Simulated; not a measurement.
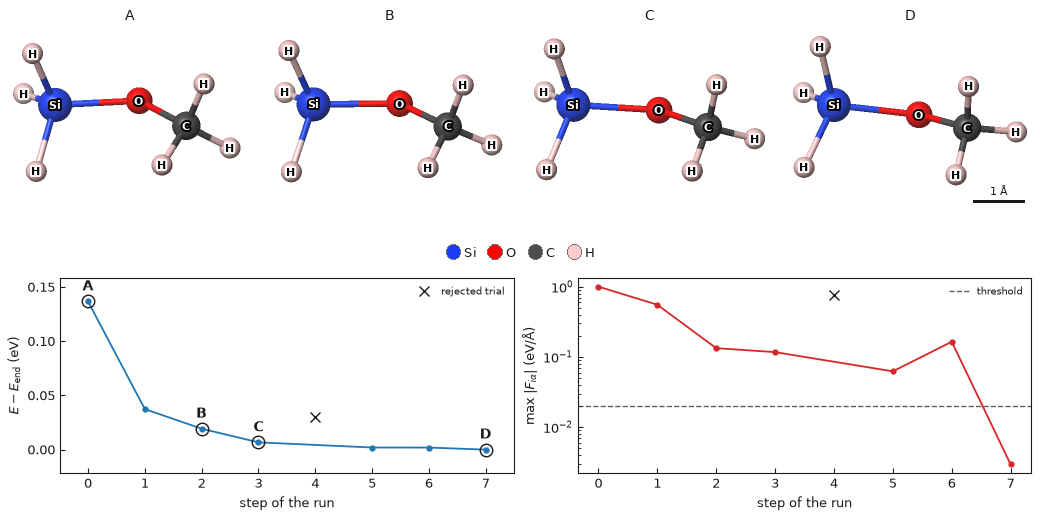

Frames of a relaxation of CH6OSi, marked on the history of the run. A ball-and-stick model, seen at a tilt.

The run prepares the start of a later molecular dynamics calculation, from a guessed geometry.

Method: RKS CAM-B3LYP-D4/6-31G. Settings: no spin polarisation; force threshold 0.02 eV/Å; at most 40 steps.

> Describe the path.

The largest move after the best rigid fit is that of an H atom, 0.35 Å. Largest moves by element: H 0.35 Å, O 0.30 Å, C 0.04 Å, Si 0.03 Å. Some distances before and after: H–Si 1.459 → 1.504 Å, O–Si 1.680 → 1.724 Å, C–H 1.110 → 1.090 Å, C–O 1.420 → 1.436 Å. Among the angles between lasting bonds that change: O–Si–H 109.5° → 105.9°, O–C–H 109.5° → 107.4°, O–C–H 109.5° → 111.6°. Among other motions, groups turn about C–O by about 35°. The energy falls by 0.137 eV in 6 accepted moves (7 points after the start). The largest force component goes from 1 to 0.0029 eV/Å. The line search rejected the trial step at point 4 of the run, counted from 0. From step 0 to 2: an H atom moves most (0.13 Å), energy −0.117 eV. From step 2 to 3: O and H atoms move most (0.14 Å), energy −0.013 eV. From step 3 to 7: an H atom moves most (0.17 Å), energy −0.007 eV.

| step | E − E(0), eV | largest force component, eV/Å | note |
| --- | --- | --- | --- |
| 0 | 0.0000 | 1.0049 |  |
| 1 | -0.0993 | 0.5550 |  |
| 2 | -0.1174 | 0.1334 |  |
| 3 | -0.1300 | 0.1172 |  |
| 4 | -0.1066 | 0.7736 | rejected |
| 5 | -0.1347 | 0.0623 |  |
| 6 | -0.1348 | 0.1649 |  |
| 7 | -0.1367 | 0.0029 |  |

Limits of the set-up: the basis has no polarisation functions, which atoms past neon need.

The CAM-B3LYP-D4/6-31G relaxation behind this (9 atoms in its input) took 11 s on one thread of Intel Xeon 6975P-C (Granite Rapids), with a peak memory of 0.14 GiB. Launch command: `dft run input.yaml --threads 1 --pin off --max-ram 2048MiB --backend cpu --events-out ev --progress --plain --runs-dir out`. The host was shared, and the program was a development build.
